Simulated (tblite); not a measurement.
## Run report: C₅H₁₂FNSi, geometry relaxation (part 1 of 2)

- system: C₅H₁₂FNSi
- method: GFN2-xTB geometry optimisation, gas phase (tblite 0.8.0)

It belongs to a series of runs on one base structure; here: H on C replaced by F.

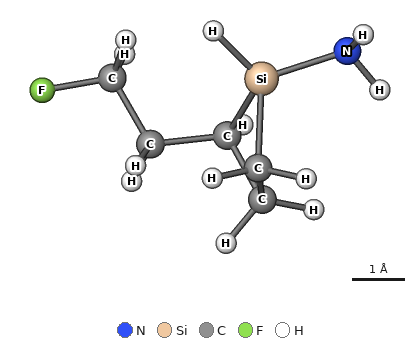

Figure 1. The starting structure (ball-and-stick view, seen at a tilt).

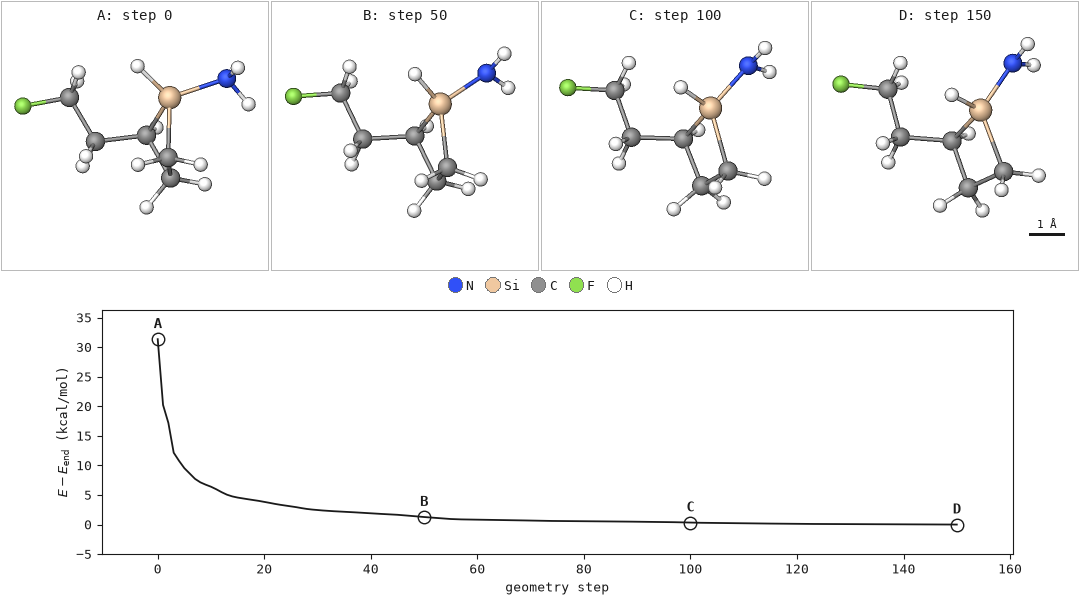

Figure 2. Frames of the relaxation (ball-and-stick view, seen at a tilt) above the curves, on which the letters mark them (steps are counted from 0).

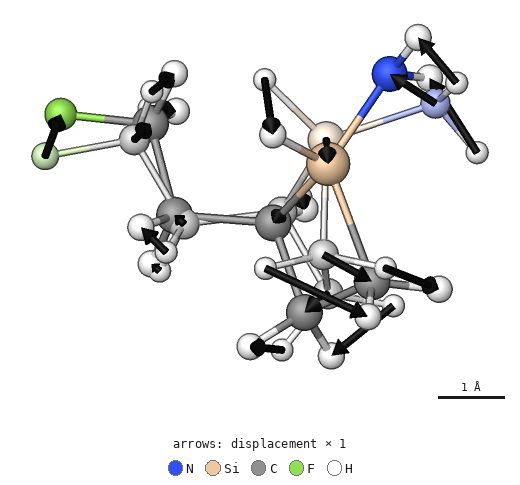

Figure 3. Start (faint) and end (solid) with the displacements as black arrows, at true length (ball-and-stick view, seen at a tilt). The two geometries are laid on each other by the best rigid fit. Over 150 geometry steps the energy falls by 31.4 kcal/mol. The largest force component goes from 3.2 to 0.008 eV/Å. The atom that moves furthest after the best rigid fit is H12 (1.75 Å). Largest moves by element: H 1.75 Å, F 0.97 Å, C 0.85 Å, N 0.85 Å, Si 0.57 Å. Among the contacts that change: Si2–C3 1.843 → 1.918 Å, C3–C4 1.481 → 1.542 Å, N1–Si2 1.765 → 1.722 Å, N1–H9 1.047 → 1.006 Å. Among the angles that change: N1–Si2–C3 110.9° → 124.8°, Si2–N1–H9 106.5° → 119.0°, C3–C4–C5 88.4° → 100.0°. (Atoms are counted from 1 in the order of the input.)

These pictures come from the run below.

The input
```
{"job": {"kind": "relax", "xc": "GFN2-xTB", "basis": "xTB"}, "charge": 0, "multiplicity": 1}
N     -2.285500     0.913200     1.440100
Si    -0.751400     0.896300     0.566900
C     -1.002100     0.419400    -1.195900
C     -0.916700    -1.038700    -0.952100
C      0.003500    -0.742400     0.231600
C      1.416200    -0.594900    -0.282600
C      2.320400     0.085200     0.692900
F      3.598000     0.171900     0.153400
H     -2.723300     1.846200     1.252800
H     -2.933500     0.158800     1.128600
H      0.174400     1.958400     0.838700
H     -0.267900     0.884200    -1.862800
H     -2.048400     0.705700    -1.493800
H     -1.838800    -1.587000    -0.679400
H     -0.299800    -1.593900    -1.703100
H     -0.078500    -1.511900     1.030900
H      1.466700     0.022300    -1.224500
H      1.827800    -1.607000    -0.529700
H      2.322100    -0.496500     1.658200
H      2.011500     1.121300     0.926600
```

The first line tells a small driver script what to run in tblite; the rest is the geometry in Å.

Command:
```bash
OMP_NUM_THREADS=1 python <driver script> task.json out
```

The program's output
```
step      E/eV     max force
  0    -711.57762    4.955
  1    -712.06009    1.565
  2    -712.19182    1.377
  3    -712.41024    0.714
  4    -712.46989    0.480
  5    -712.52373    0.471
  6    -712.56256    0.485
  7    -712.60213    0.513
  8    -712.62756    0.300
  9    -712.64475    0.337
 10    -712.65983    0.357
 11    -712.67868    0.374
 12    -712.69989    0.323
 13    -712.71832    0.317
 14    -712.73085    0.234
 15    -712.73939    0.194
 16    -712.74608    0.191
 17    -712.75201    0.176
 18    -712.75780    0.174
 19    -712.76392    0.195
 20    -712.77069    0.204
 21    -712.77819    0.187
 22    -712.78574    0.173
 23    -712.79234    0.174
 24    -712.79789    0.156
 25    -712.80330    0.173
 26    -712.80968    0.173
 27    -712.81669    0.246
 28    -712.82283    0.238
 29    -712.82733    0.150
 30    -712.83090    0.137
 31    -712.83413    0.124
 32    -712.83702    0.108
 33    -712.83939    0.097
 34    -712.84135    0.108
 35    -712.84323    0.107
 36    -712.84532    0.098
 37    -712.84771    0.113
 38    -712.85020    0.125
 39    -712.85256    0.137
 40    -712.85477    0.122
 41    -712.85704    0.123
 42    -712.85939    0.115
 43    -712.86144    0.099
 44    -712.86342    0.108
 45    -712.86566    0.117
 46    -712.86853    0.116
 47    -712.87201    0.121
 48    -712.87562    0.127
 49    -712.87901    0.122
 50    -712.88203    0.135
 51    -712.88499    0.116
 52    -712.88813    0.142
 53    -712.89135    0.147
 54    -712.89407    0.101
 55    -712.89663    0.120
 56    -712.89840    0.090
 57    -712.89949    0.062
 58    -712.90007    0.055
 59    -712.90049    0.052
 60    -712.90098    0.063
 61    -712.90163    0.059
 62    -712.90230    0.059
 63    -712.90289    0.055
 64    -712.90340    0.053
 65    -712.90397    0.054
 66    -712.90471    0.067
 67    -712.90556    0.081
 68    -712.90643    0.075
 69    -712.90719    0.063
 70    -712.90800    0.058
 71    -712.90886    0.077
 72    -712.90982    0.073
 73    -712.91047    0.071
 74    -712.91087    0.049
 75    -712.91115    0.033
 76    -712.91142    0.034
 77    -712.91166    0.050
 78    -712.91191    0.050
 79    -712.91223    0.035
 80    -712.91263    0.037
 81    -712.91301    0.041
 82    -712.91330    0.048
 83    -712.91358    0.048
 84    -712.91399    0.044
 85    -712.91454    0.053
 86    -712.91510    0.050
 87    -712.91548    0.037
 88    -712.91575    0.040
 89    -712.91604    0.059
 90    -712.91647    0.055
 91    -712.91731    0.058
 92    -712.91772    0.043
 93    -712.91815    0.039
 94    -712.91855    0.043
 95    -712.91895    0.063
 96    -712.91944    0.058
 97    -712.92002    0.049
 98    -712.92101    0.069
 99    -712.92143    0.070
100    -712.92237    0.069
101    -712.92349    0.056
102    -712.92430    0.086
103    -712.92481    0.068
104    -712.92538    0.067
105    -712.92594    0.088
106    -712.92658    0.058
107    -712.92713    0.059
108    -712.92785    0.046
109    -712.92836    0.051
110    -712.92874    0.039
111    -712.92888    0.055
112    -712.92913    0.042
113    -712.92936    0.033
114    -712.92986    0.048
115    -712.93019    0.051
116    -712.93062    0.046
117    -712.93103    0.041
118    -712.93148    0.041
119    -712.93189    0.058
120    -712.93218    0.073
121    -712.93248    0.046
122    -712.93275    0.035
123    -712.93294    0.028
124    -712.93311    0.032
125    -712.93339    0.041
126    -712.93367    0.037
127    -712.93389    0.041
128    -712.93401    0.022
129    -712.93408    0.024
130    -712.93413    0.019
131    -712.93420    0.016
132    -712.93428    0.020
133    -712.93439    0.028
134    -712.93454    0.036
135    -712.93472    0.034
136    -712.93493    0.034
137    -712.93514    0.041
138    -712.93534    0.030
139    -712.93552    0.033
140    -712.93571    0.033
141    -712.93595    0.033
142    -712.93626    0.046
143    -712.93659    0.040
144    -712.93687    0.028
145    -712.93706    0.023
146    -712.93716    0.022
147    -712.93724    0.015
148    -712.93728    0.011
149    -712.93731    0.010
150    -712.93732    0.010
```

Trajectory as extended XYZ (Å, eV, eV/Å), 11 of the 151 frames kept, from step=0 to step=150
```
20
Properties=species:S:1:pos:R:3:forces:R:3 step=0 energy=-711.57762
N    -2.2855    0.9132    1.4401   -0.1670   0.5980  -0.8750
Si   -0.7514    0.8963    0.5669   -1.0660   1.0260   1.4000
C    -1.0021    0.4194   -1.1959   -3.2340   2.5560  -2.7500
C    -0.9167   -1.0387   -0.9521    1.8840  -1.0740   0.0280
C     0.0035   -0.7424    0.2316    0.5590  -3.0100   1.9120
C     1.4162   -0.5949   -0.2826    0.4340  -0.4110  -1.1340
C     2.3204    0.0852    0.6929    0.4600  -0.0340   1.0640
F     3.5980    0.1719    0.1534   -0.3420  -0.1440   0.5240
H    -2.7233    1.8462    1.2528    0.1900  -1.2990   0.4490
H    -2.9335    0.1588    1.1286    0.5980   0.9330   0.4010
H     0.1744    1.9584    0.8387   -0.1080   0.5930   0.3150
H    -0.2679    0.8842   -1.8628   -0.5790  -0.5330  -0.2630
H    -2.0484    0.7057   -1.4938    0.8480   0.0500  -0.7180
H    -1.8388   -1.5870   -0.6794    0.5290   0.5480  -0.3460
H    -0.2998   -1.5939   -1.7031   -1.0260   0.1270   0.2440
H    -0.0785   -1.5119    1.0309    0.5990   0.0750  -0.2680
H     1.4667    0.0223   -1.2245   -0.2180  -0.7200   0.7610
H     1.8278   -1.6070   -0.5297   -0.1490   0.6880   0.1400
H     2.3221   -0.4965    1.6582    0.5080   0.4600  -0.7110
H     2.0115    1.1213    0.9266    0.2800  -0.4300  -0.1740
20
Properties=species:S:1:pos:R:3:forces:R:3 step=15 energy=-712.73939
N    -2.2418    0.9566    1.4298   -0.0330  -0.0520  -0.0070
Si   -0.8132    0.9623    0.4533   -0.1900  -0.0260   0.0180
C    -1.1538    0.4749   -1.3734   -0.0240  -0.0160   0.0360
C    -0.8690   -0.9878   -0.9976    0.0390  -0.0910   0.0580
C     0.0343   -0.7519    0.2322    0.0650   0.0210  -0.1090
C     1.4875   -0.6397   -0.2312    0.1070   0.0050   0.0460
C     2.4181    0.0302    0.7694    0.0300   0.0290   0.0720
F     3.6977    0.0976    0.2555   -0.0720  -0.0220  -0.0150
H    -2.7639    1.8197    1.4815    0.0890  -0.1100   0.0510
H    -2.8879    0.1893    1.3135    0.0440   0.0350   0.0530
H    -0.0971    2.1243    0.9496    0.1000   0.1160  -0.1190
H    -0.4236    0.8347   -2.0950   -0.1350   0.0610  -0.0260
H    -2.1534    0.6257   -1.7759    0.0630   0.1080  -0.0870
H    -1.7867   -1.4802   -0.6822   -0.0860  -0.0560  -0.0250
H    -0.4269   -1.5880   -1.7913    0.1160  -0.0040  -0.0100
H    -0.0607   -1.5364    0.9871    0.0550   0.1440   0.0270
H     1.5238   -0.0444   -1.1496    0.0120  -0.0900   0.0790
H     1.8953   -1.6301   -0.4620   -0.0810   0.0160  -0.0060
H     2.5051   -0.5075    1.7197   -0.1040  -0.0870  -0.0610
H     2.1112    1.0614    0.9635    0.0060   0.0180   0.0250
20
Properties=species:S:1:pos:R:3:forces:R:3 step=30 energy=-712.83090
N    -2.1661    0.9177    1.4937    0.0570   0.0040  -0.0040
Si   -0.8876    1.0431    0.3410    0.0330   0.0250   0.0100
C    -1.2419    0.4608   -1.4507    0.0000   0.0820   0.0420
C    -0.8414   -0.9670   -1.0410   -0.0430   0.0150  -0.0690
C     0.0323   -0.6350    0.1902   -0.0960  -0.0910  -0.0300
C     1.5006   -0.6228   -0.2150   -0.0430  -0.0430  -0.0310
C     2.4205   -0.0242    0.8319   -0.0190  -0.0240   0.0330
F     3.7152    0.0178    0.3612   -0.0220   0.0620  -0.0130
H    -2.6858    1.7375    1.7584    0.0310   0.0220  -0.0270
H    -2.7826    0.1204    1.4618    0.0580   0.0100  -0.0040
H    -0.1856    2.2887    0.6160   -0.0180   0.0460  -0.0100
H    -0.5258    0.8656   -2.1641   -0.0870   0.0050  -0.0450
H    -2.2356    0.5523   -1.8856    0.0380  -0.0140   0.0130
H    -1.7281   -1.5324   -0.7548    0.0490  -0.0560   0.0230
H    -0.3178   -1.5205   -1.8198    0.0120  -0.0520   0.0060
H    -0.0987   -1.3403    1.0107   -0.0070  -0.0590   0.0430
H     1.6172   -0.0718   -1.1490    0.0310   0.1310   0.0240
H     1.8234   -1.6487   -0.4083    0.0440  -0.0690  -0.0300
H     2.4514   -0.6315    1.7400   -0.0580  -0.0220   0.0760
H     2.1312    1.0010    1.0802    0.0390   0.0270  -0.0100
```

A run of the GFN2-xTB geometry optimisation behind this (20 atoms in its input) took 2.6 s of wall time on one thread of Intel Xeon at 2.7 GHz, with a peak memory of 0.18 GiB. The host was shared with other jobs, which can slow a run.
